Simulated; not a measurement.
# 1T-HgF₂ bilayer: electron bands

1T-HgF₂ bilayer, with a = 3.616 Å in the plane. The plot shows bands calculated with the PBEsol functional (a plane-wave cutoff of 420 eV and 18 × 18 × 1 k-points). Zero is the top of the valence band.

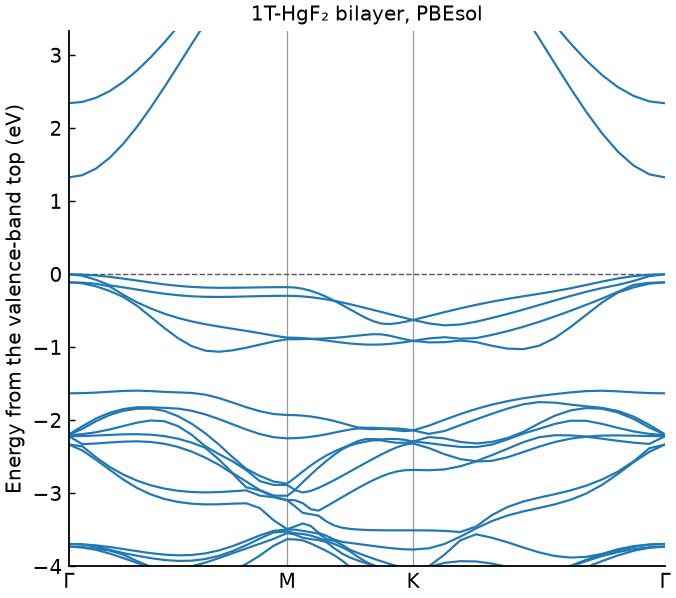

**Where on the path is the highest filled state?** At Γ.

**Where is the bottom of the conduction band?** At Γ.

**Is the gap on this path direct, and how large is it?** Direct, 1.33 eV.

Gaps from PBEsol tend to fall short of measured ones, often by a third or more. Spin–orbit coupling is left out.

Measured cost: 18 s on 4 threads of Intel Xeon Platinum 8488C (Sapphire Rapids), shared host (SCF, bands and DOS, PBEsol-D3(BJ), HgF2, 6 atoms, k-mesh 18×18×1, cutoff 420 eV).
